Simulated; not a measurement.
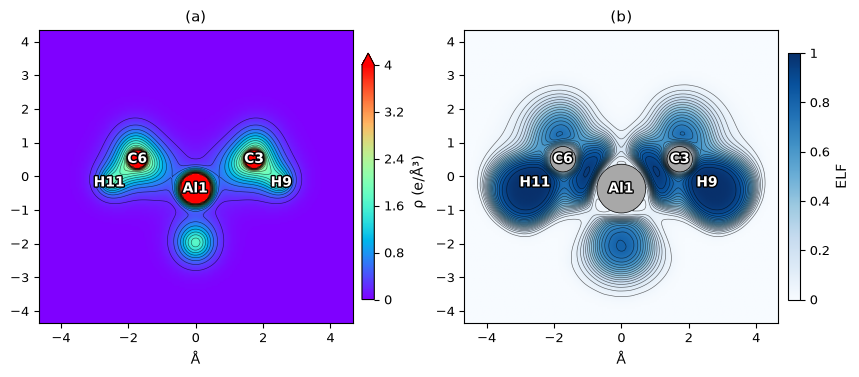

*C2H7AlF2. (a) electron density; (b) ELF on the plane of atoms C3, Al1 and C6. Grey discs cover the atomic cores in the ELF map.*

The product side of a reaction path; geometry: PBE0-D4/def2-TZVP.

Theory: RKS PBE0-D4/def2-TZVPP.

Input file:

```
crystal:
  periodic: [false, false, false]
  atoms:
    - {symbol: Al, position_ang: [-0.321899, -0.054014, -0.081811]}
    - {symbol: F, position_ang: [0.162132, -1.595876, -1.400205]}
    - {symbol: C, position_ang: [0.122376, -0.745995, 1.677108]}
    - {symbol: F, position_ang: [-1.836692, -0.578804, -0.708198]}
    - {symbol: H, position_ang: [-0.790503, -1.599383, -1.504294]}
    - {symbol: C, position_ang: [0.394425, 1.550776, -0.907563]}
    - {symbol: H, position_ang: [-0.293892, -0.110763, 2.465924]}
    - {symbol: H, position_ang: [1.204635, -0.776924, 1.835608]}
    - {symbol: H, position_ang: [-0.267266, -1.755001, 1.835891]}
    - {symbol: H, position_ang: [0.008478, 2.450449, -0.416963]}
    - {symbol: H, position_ang: [0.133091, 1.623387, -1.966597]}
    - {symbol: H, position_ang: [1.485016, 1.592050, -0.828801]}
basis:
  gaussian: {orbitals: def2-TZVPP}
hamiltonian: {xc: pbe0, dispersion: d4}
output: {orbitals: {seedname: orbitals}}
```

Command:

```sh
dft run in.yaml --threads 8 --pin off --events-out ev --progress --plain --max-ram 19148MiB
```

**Read the bonding off the picture.**

- Atoms in the plane: Al, C and H.
- C–Al (1.94 Å): ρ is about 0.75 e/Å³ halfway; the ELF peaks at about 0.95 between the atoms (a polar covalent bond).
- C–H (1.09 Å): the density is about 1.9 e/Å³ at the midpoint; the ELF climbs to about 1 towards the hydrogen, as it does in any bond to H: an ordinary covalent bond to hydrogen.

The PBE0-D4/def2-TZVPP run behind this (12 atoms in its input) took 0.9 s (wall time) on 8 threads of Intel Xeon Platinum 8559C. The host was shared with other jobs. The program was a development build.
